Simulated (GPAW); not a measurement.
# Eigenchannels: BN in line between two Ti chains

The transmission of BN in line between two Ti chains is taken apart here into eigenchannels, independent ways through the junction (PBE in GPAW, DZP basis). They are numbered by size at each energy, so that one number can stand for different waves at different energies. The atoms stand where they were built, without relaxation. Both spins are treated alike.

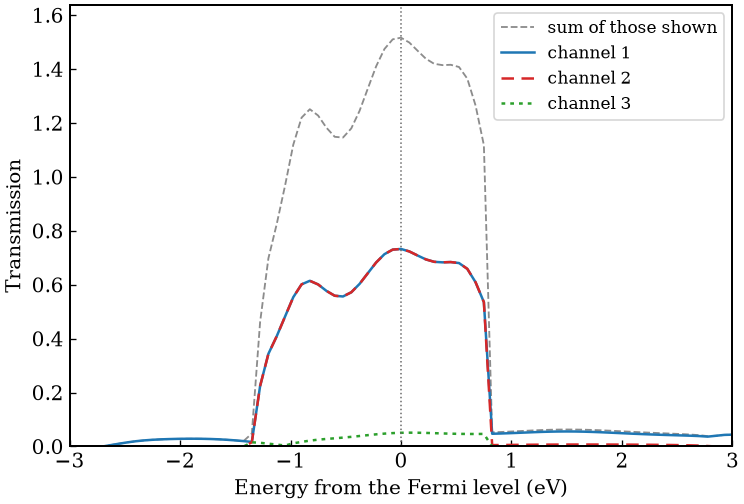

At the Fermi level channel 1, channel 2 and channel 3 pass 0.73, 0.73 and 0.05 of an electron wave for each spin. In this window channel 2 passes more than a tenth only between −1.27 and 0.75 eV. The leads are straight, evenly spaced chains, which a free chain of such atoms needn't be.

Values given without a source come from calculations.

Measured cost: 10 min on 1 thread of Arm Neoverse N1, shared host (GPAW, transmission, PBE, LCAO, Ti14BN, 16 atoms, k-mesh 1×1×3, basis dzp, transverse mesh 1×1).
